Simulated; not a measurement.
# Calculations on C3H12OSi2

### Relaxation

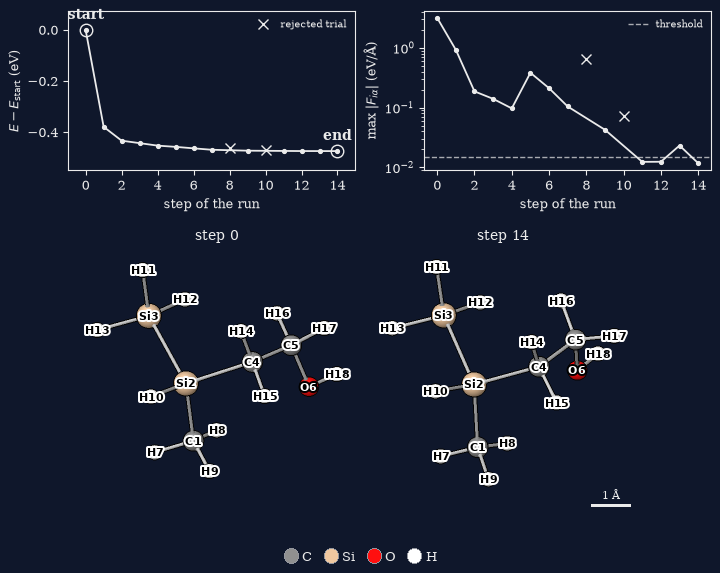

First and last geometry of a relaxation of C$_{3}$H$_{12}$OSi$_{2}$, with the history of the run. Style: ball-and-stick. Shown at a tilt.

The run was meant to prepare an end point of a later path (torsion) calculation, from a guessed geometry; whether the relaxed structure still is that end point isn't judged here.

Computed with an electronic-structure code, RKS PBE0/6-31G.

Input file:
```yaml
crystal:
  periodic: [false, false, false]
  atoms:
    - { symbol: C, position_ang: [-1.2096, -1.4548, -0.8918] }
    - { symbol: Si, position_ang: [-0.7676, -0.522, 0.6412] }
    - { symbol: Si, position_ang: [-1.6904, 1.6143, 0.5924] }
    - { symbol: C, position_ang: [1.1734, -0.4109, 0.8561] }
    - { symbol: C, position_ang: [1.8878, 0.3345, -0.2168] }
    - { symbol: O, position_ang: [1.8689, -0.3645, -1.4227] }
    - { symbol: H, position_ang: [-2.3186, -1.5153, -0.9647] }
    - { symbol: H, position_ang: [-0.8834, -0.8633, -1.8071] }
    - { symbol: H, position_ang: [-0.821, -2.3977, -0.8874] }
    - { symbol: H, position_ang: [-1.3213, -1.2489, 1.8365] }
    - { symbol: H, position_ang: [-1.3177, 2.3272, 1.884] }
    - { symbol: H, position_ang: [-1.0673, 2.3859, -0.5172] }
    - { symbol: H, position_ang: [-3.1859, 1.5876, 0.451] }
    - { symbol: H, position_ang: [1.2697, 0.0491, 1.8532] }
    - { symbol: H, position_ang: [1.4724, -1.4665, 0.9127] }
    - { symbol: H, position_ang: [1.4954, 1.3802, -0.3568] }
    - { symbol: H, position_ang: [2.9412, 0.4641, 0.1181] }
    - { symbol: H, position_ang: [2.4365, 0.112, -2.0287] }
basis:
  gaussian: { orbitals: "6-31G" }
hamiltonian:
  xc: pbe0
relax:
  f_tol: 0.015
  max_steps: 40
```

Launched with:
```bash
dft run input.yaml --threads 1 --pin off --max-ram 2048MiB --backend cpu --events-out ev --progress --plain --runs-dir out
```

Q: Read the history and describe the run.

A: It converged. The atom that moves furthest after the best rigid fit is H18 (0.95 Å). Largest moves by element: H 0.95 Å, O 0.70 Å, Si 0.27 Å, C 0.21 Å. Some distances before and after: C1–H9 1.020 → 1.095 Å, C1–Si2 1.848 → 1.910 Å, C5–O6 1.394 → 1.450 Å, C1–H8 1.138 → 1.093 Å. Among the angles between lasting bonds that change: Si2–C4–H14 102.1° → 109.1°, Si2–C4–H15 102.8° → 107.6°, H7–C1–H8 105.1° → 109.7°. The energy falls by 0.473 eV in 12 accepted moves (14 points after the start). The largest force component goes from 3.2 to 0.012 eV/Å. The line search rejected the trial steps at points 8, 10 of the run, counted from 0. The forces were under the threshold at step 11 (counted from 0), but the run went on from there. The run took of the order of 2.8 core-minutes on a shared host.

| step | E − E(0), eV | largest force component, eV/Å | note |
| --- | --- | --- | --- |
| 0 | 0.0000 | 3.1725 |  |
| 1 | -0.3784 | 0.9268 |  |
| 2 | -0.4326 | 0.1870 |  |
| 3 | -0.4422 | 0.1403 |  |
| 4 | -0.4519 | 0.0972 |  |
| 5 | -0.4567 | 0.3832 |  |
| 6 | -0.4625 | 0.2114 |  |
| 7 | -0.4680 | 0.1045 |  |
| 8 | -0.4622 | 0.6565 | rejected |
| 9 | -0.4717 | 0.0426 |  |
| 10 | -0.4706 | 0.0713 | rejected |
| 11 | -0.4727 | 0.0124 |  |
| 12 | -0.4731 | 0.0124 |  |
| 13 | -0.4732 | 0.0232 |  |
| 14 | -0.4733 | 0.0118 |  |

### Relaxation

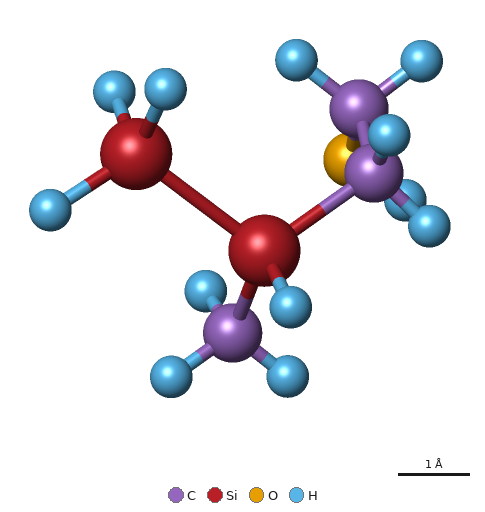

Starting structure of C₃H₁₂OSi₂. A ball-and-stick model, seen at a tilt.

The run was meant to prepare an end point of a later path (torsion) calculation, from a guessed geometry; whether the relaxed structure still is that end point isn't judged here.

All numbers below come from RKS PBE0/6-31G.

The input:
```yaml
crystal:
  periodic: [false, false, false]
  atoms:
    - { symbol: C, position_ang: [-1.2096, -1.4548, -0.8918] }
    - { symbol: Si, position_ang: [-0.7676, -0.522, 0.6412] }
    - { symbol: Si, position_ang: [-1.6904, 1.6143, 0.5924] }
    - { symbol: C, position_ang: [1.1734, -0.4109, 0.8561] }
    - { symbol: C, position_ang: [1.8878, 0.3345, -0.2168] }
    - { symbol: O, position_ang: [1.8689, -0.3645, -1.4227] }
    - { symbol: H, position_ang: [-2.3186, -1.5153, -0.9647] }
    - { symbol: H, position_ang: [-0.8834, -0.8633, -1.8071] }
    - { symbol: H, position_ang: [-0.821, -2.3977, -0.8874] }
    - { symbol: H, position_ang: [-1.3213, -1.2489, 1.8365] }
    - { symbol: H, position_ang: [-1.3177, 2.3272, 1.884] }
    - { symbol: H, position_ang: [-1.0673, 2.3859, -0.5172] }
    - { symbol: H, position_ang: [-3.1859, 1.5876, 0.451] }
    - { symbol: H, position_ang: [1.2697, 0.0491, 1.8532] }
    - { symbol: H, position_ang: [1.4724, -1.4665, 0.9127] }
    - { symbol: H, position_ang: [1.4954, 1.3802, -0.3568] }
    - { symbol: H, position_ang: [2.9412, 0.4641, 0.1181] }
    - { symbol: H, position_ang: [2.1996, -1.24391, -1.23903] }
basis:
  gaussian: { orbitals: "6-31G" }
hamiltonian:
  xc: pbe0
relax:
  f_tol: 0.015
  max_steps: 40
```

Launched with:
```bash
dft run input.yaml --threads 1 --pin off --max-ram 2048MiB --backend cpu --events-out ev --progress --plain --runs-dir out
```

### Where does the relaxation end?

The atom that moves furthest after the best rigid fit is H18 (0.73 Å). By element the largest moves are H 0.73 Å, O 0.58 Å, C 0.20 Å, Si 0.17 Å. Some distances before and after: C1–H9 1.020 → 1.096 Å, C1–Si2 1.848 → 1.914 Å, C5–O6 1.394 → 1.451 Å, C1–H8 1.138 → 1.093 Å. Among the angles between lasting bonds that change: O6–C5–H16 110.7° → 104.3°, Si2–C4–H14 102.1° → 108.4°, Si2–C4–H15 102.8° → 107.9°. After 12 geometry steps the energy has fallen by 11.0 kcal/mol. The largest force component goes from 3.2 to 0.0053 eV/Å. The run took of the order of 2.8 core-minutes on a shared host.

The structure at the end:

```xyz
18

C    -1.2390   -1.5970   -0.8707
Si   -0.7440   -0.5368    0.6437
Si   -1.5854    1.6629    0.4640
C     1.1637   -0.5144    0.9446
C     1.9195    0.3830   -0.0273
O     1.5640    0.1270   -1.4105
H    -2.3279   -1.6753   -0.9487
H    -0.8499   -1.1373   -1.7832
H    -0.8301   -2.6096   -0.7789
H    -1.3636   -1.1579    1.8781
H    -1.2357    2.4739    1.6868
H    -1.0332    2.3807   -0.7369
H    -3.0876    1.6482    0.3466
H     1.3477   -0.1866    1.9763
H     1.5297   -1.5499    0.8775
H     1.6574    1.4322    0.1296
H     3.0069    0.2881    0.1107
H     1.8333   -0.7762   -1.6601
```

The end point in the same view:

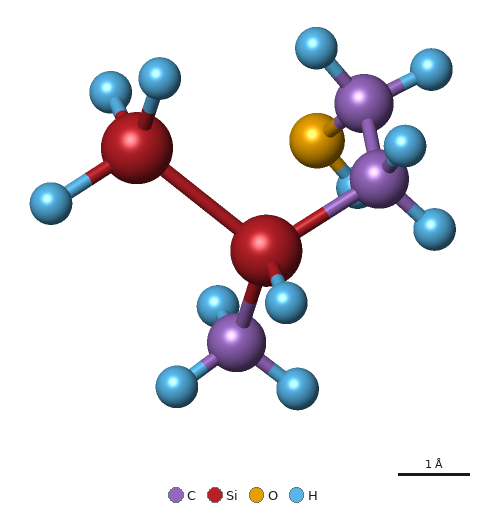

### Path

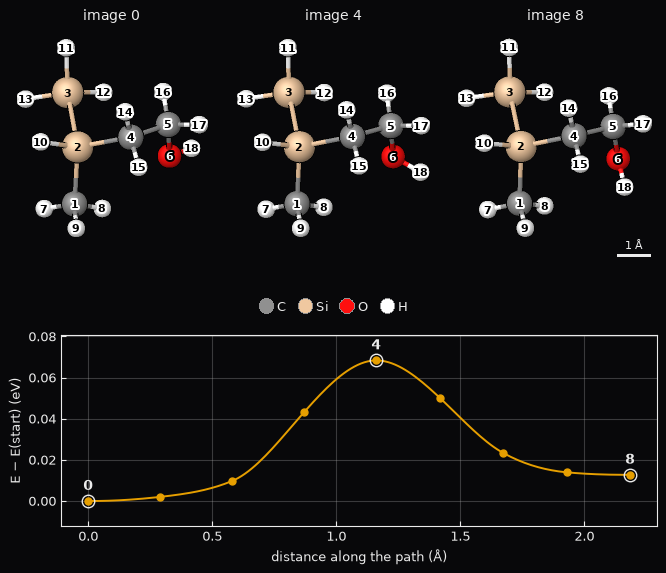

NEB run on C3H12OSi2. Images are numbered from 0 (start) to 8 (end). A ball-and-stick model, seen at a tilt.

Method: RKS PBE0/6-31G. Set-up: 7 movable images; climbing image; force threshold 0.03 eV/Å; iteration limit 16; starting path by image-dependent pair potential.

**Read off the barrier and say what moves.**

The motion is a rotation about the C5–O6 bond by about 120°. No bond forms or breaks between the ends. Bond angles that change up to the highest image, for instance: O6–C5–H16 110.5° → 107.5°, C4–C5–O6 107.0° → 109.8°. The highest point, image 4, lies 0.068 eV above the start and 0.056 eV above the end; the end is at +0.013 eV relative to the start. The band converged in 7 iterations, with a climbing image at the top. At the top, the vibrational analysis gives one imaginary mode (316i cm⁻¹), as a transition state must have.

The run took about 9 core-minutes on a shared host.
